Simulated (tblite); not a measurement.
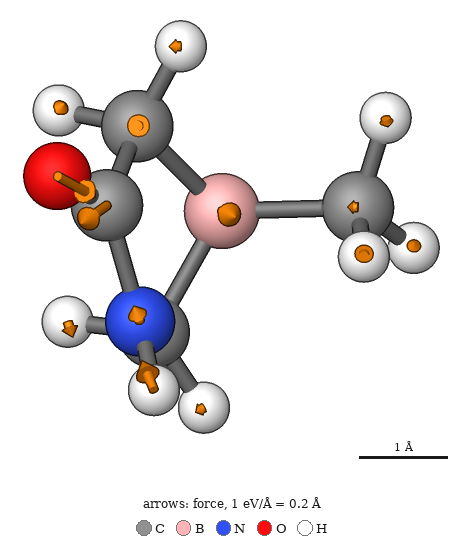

Starting geometry of C4H8BNO with the computed forces as orange arrows. Style: ball-and-stick. Shown at a tilt.

Theory: GFN2-xTB geometry optimisation, gas phase (tblite). 

Question: What follows when this structure is relaxed?

Answer: It isn't relaxed: the largest force vector, on the O atom, is 4.37 eV/Å. The final displacements have little in common with the starting forces (cosine between the two patterns 0.21). The atom that moves furthest after the best rigid fit is an H atom (1.64 Å). Largest moves by element: H 1.64 Å, O 0.98 Å, N 0.71 Å, B 0.64 Å, C 0.63 Å. Near-neighbour distances that change, for instance: C–N 1.420 → 1.350 Å, H–N 1.077 → 1.008 Å, C–O 1.273 → 1.212 Å, B–C 1.623 → 1.565 Å. Bond angles that change, for instance: C–B–C 115.5° → 128.5°, H–C–H 115.7° → 106.0°, H–C–H 113.6° → 104.8°. Groups turn about C–N by about 45°, C–N by about 20°. The energy falls by 150.7 kJ/mol in 83 geometry steps. Cost: 0.7 s on 1 thread of Arm Neoverse N1, on a shared host.
